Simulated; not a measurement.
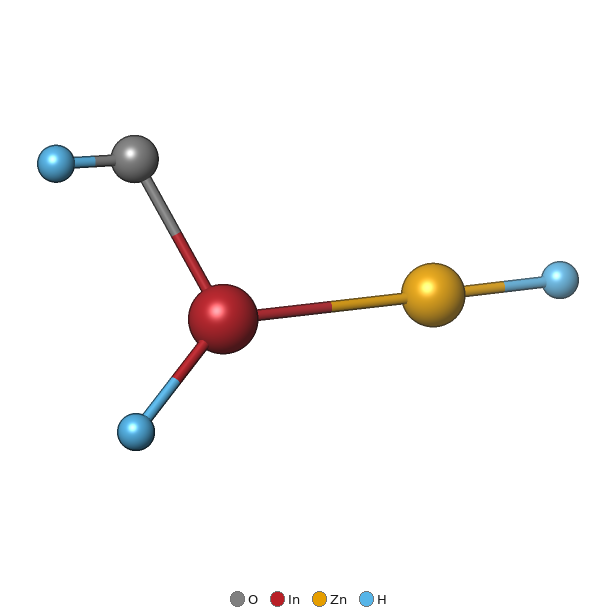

The picture shows the input geometry.

The calculation was set up as follows.

```yaml
crystal:
  periodic: [false, false, false]
  atoms:
    - {symbol: O, position_ang: [-1.380977, -1.036851, -0.744819]}
    - {symbol: In, position_ang: [0.214268, 0.175472, -0.627345]}
    - {symbol: Zn, position_ang: [0.867915, 0.562825, 1.845790]}
    - {symbol: H, position_ang: [-1.658982, -1.208304, -1.647432]}
    - {symbol: H, position_ang: [0.741119, 0.649180, -2.213441]}
    - {symbol: H, position_ang: [1.258857, 0.793777, 3.341048]}
basis:
  gaussian: {orbitals: def2-SVP}
hamiltonian: {xc: {name: PBE}}
md: {timestep: 0.5 fs, n_steps: 30, ensemble: nve, temperature: 700, initial_velocities: maxwell_boltzmann, seed: 829}
```

Command:

```sh
dft run in.yaml --threads 4 --pin off --events-out ev --progress --plain --max-ram 10444MiB
```

Result (its end):

```
mean field -55670.70349572 eV, -2045.8606185097 hartree, gradient 2.5e-5 eV, S^2 0.000000; 1 other end points of the search recorded, 0 dependent functions left out
the calculation of the forces begins
reference -55670.70354791 eV, -2045.8606204276 hartree; 31, 31 occupied and 55, 55 virtual orbitals, 991 factors
md step    30: t =    15.00 fs  T =   264.6 K  F+E_penalty+E_count = -55670.70349572 eV  E_kin = 0.136789 eV  conserved = -55670.56670638 eV  (28 SCF iters)
Total energy: -55670.70354791 eV, -2045.8606204276 hartree
Atom 0 at    -1.396769    -1.039077    -0.744287 Å, force    -0.085773     0.022877     0.660041 eV/Å
Atom 1 at     0.217603     0.188167    -0.605493 Å, force     0.076765    -0.558137    -0.124695 eV/Å
Atom 2 at     0.865305     0.538425     1.805745 Å, force    -0.229527     0.890113     0.858869 eV/Å
Atom 3 at    -1.626528    -1.518906    -1.550336 Å, force     0.044944     0.054883    -0.544893 eV/Å
Atom 4 at     1.018093     0.559776    -2.087270 Å, force     0.062167     0.135340    -0.478901 eV/Å
Atom 5 at     0.989455     1.365708     3.217622 Å, force     0.131424    -0.545075    -0.370421 eV/Å
Dipole moment:     0.240233    -0.066058    -0.088960 e Å
```

The run converged.

The run behind this (6 atoms in its input) took 23 s of wall time on 4 threads of Arm Neoverse V1. The host was shared, and the program was a development build.
